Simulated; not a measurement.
## LiSc (built on the sites of a database entry of ScCu): heat capacity C_V against temperature, fitted and tested on a withheld row

System: LiSc (built on the sites of a database entry of ScCu), 1 Sc and 1 Li in the cell, space group Pm-3m. Cell as run: a = 3.451, b = 3.451, c = 3.451 Å, angles 90.0, 90.0, 90.0°, 2 atoms. From the study “Lattice dynamics of LiSc (built on the sites of a database entry of ScCu)”.

Method: DFT PBEsol, scalar-relativistic, plane waves, PAW. Settings shared by all rows: cutoff 420 eV, 12×12×12 k-mesh, 4×4×4 q-mesh, Methfessel-Paxton occupations, smearing width 0.15 eV. The starting cell was built on a prototype and not taken from a measurement, so the phase need not exist. These are harmonic frequencies at zero temperature: anharmonic shifts, linewidths and thermal expansion are left out.

Harmonic thermodynamic functions per atom, from the density of states. Interpolated from a 4×4×4 q mesh.

Computed values, one withheld:

```
temperature (K)  heat capacity C_V (J/mol-atom/K)
              0                              0.00
             50                              5.87
            100                             12.45
            200                             19.65
            300                             22.26
            400                             23.36
            500                             23.91
            600                             24.21
            700                                 ?
            800                             24.53
            900                             24.61
           1000                             24.68
```

**Question.** Fit the rows given and predict the heat capacity C_V at temperature = 700 K.

**Law.** At high temperature the harmonic heat capacity approaches 3R as C_V = 3R (1 − Θ²/20T² + b/T⁴), a parabola in 1/T², with Θ the second-moment Debye temperature. Only rows above 0.85 × 3R are used. In symbols, C_V = c0 + c1 w + c2 w², w = 10⁴/T², with heat capacity C_V in J/mol-atom/K.

**Fit.** Least squares on 7 rows gives c0 = 24.9417, c1 = -26.8362 and c2 = 24.3295.

```csv
temperature (K),w,computed,fit,computed − fit
300,0.11111,22.26,22.260,0.000
400,0.0625,23.36,23.359,0.001
500,0.04,23.91,23.907,0.003
600,0.027778,24.21,24.215,-0.005
800,0.015625,24.53,24.528,0.002
900,0.012346,24.61,24.614,-0.004
1000,0.01,24.68,24.676,0.004
```

The intercept, 24.94, stands against 3R = 24.94 J/(mol K). From the linear term, Θ = √(−20 × 10⁴ c1 / c0) = 464 K.

**Prediction.** At temperature = 700 K, w = 0.020408, so the law predicts 24.404 J/mol-atom/K. The computed value is 24.40 J/mol-atom/K, within one unit of its last digit of the prediction. The row lies between fitted rows, so this is an interpolation. The miss is of the size of the rounding of the printed values.

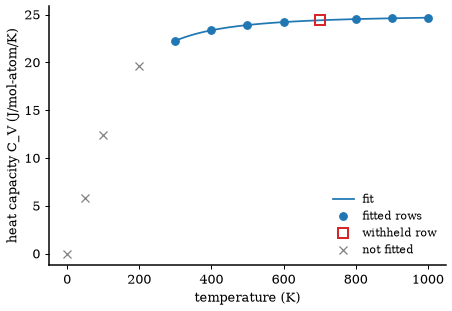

The rows, the fitted law and the withheld row.

The run (DFPT phonons, PBEsol, LiSc, 2 atoms, k-mesh 12×12×12, cutoff 420 eV, q-mesh 4×4×4) took 2.9 min on 4 threads of Arm Neoverse V2, shared host.

[Logs are printed without paths, hosts, clocks, repeated set-up lines and the standing remarks that a program may print on its own settings, such as how far it seeks lower states.]

[Hosts, paths, dates, database ids (printed as entryN), source tags and the programs' standing remarks are cut or masked in the printed files.]
